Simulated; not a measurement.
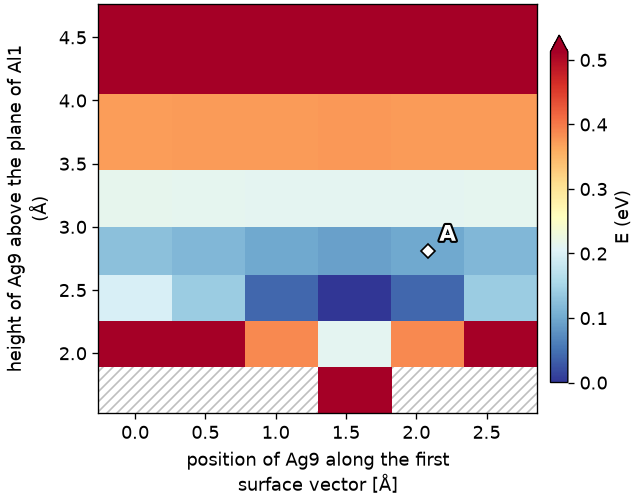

Ag on a two-dimensional sheet of AlN of the honeycomb type (8 atoms of substrate and one adsorbate in a 2 × 2 cell). Ag is moved along a line over the surface and along the normal, above a rigid substrate. The first coordinate is: position of Ag9 along the first surface vector, from above Al1; the second: height of Ag9 above the plane of Al1. Grid: 6 × 7 points; 25 points were computed and 12 follow by symmetry. At 5 points there is no value (left out of the scan, as a rule where atoms come close). Points are written as (first, second). All energies are given in eV relative to the lowest grid point. Energies and slopes of some neighbouring points disagree (a jump in structure or state, or too coarse a mesh). The calculation used DFT PBE+D3(BJ), scalar-relativistic, plane waves, PAW. Settings: cutoff 420 eV, k-mesh 6×6×1, gaussian smearing 0.05 eV, spin-polarised.

Drawn: one coloured cell a grid point, one colour for all values above the top of the scale, hatched blanks where no value was computed, the point A.

Q: Is A at rest? If not, where is it pushed?

A: A, at (2.08 Å, 2.81 Å), is not a stationary point. The computed force is 0.027 eV for each Å towards smaller values of the first coordinate and 0.29 eV for each Å towards smaller values of the second coordinate.

PAW datasets: the set soft_1.

Timing: a run of the calculation behind this (9 atoms in its input) took 12 min of wall time on 2 threads of AMD EPYC 9R45 (Zen 5). Launch command: `dft run input.yaml --threads 2 --pin off --max-ram 6144MiB --backend cpu --events-out ev --progress --plain --runs-dir out`. The host was shared, and the program was a development build.
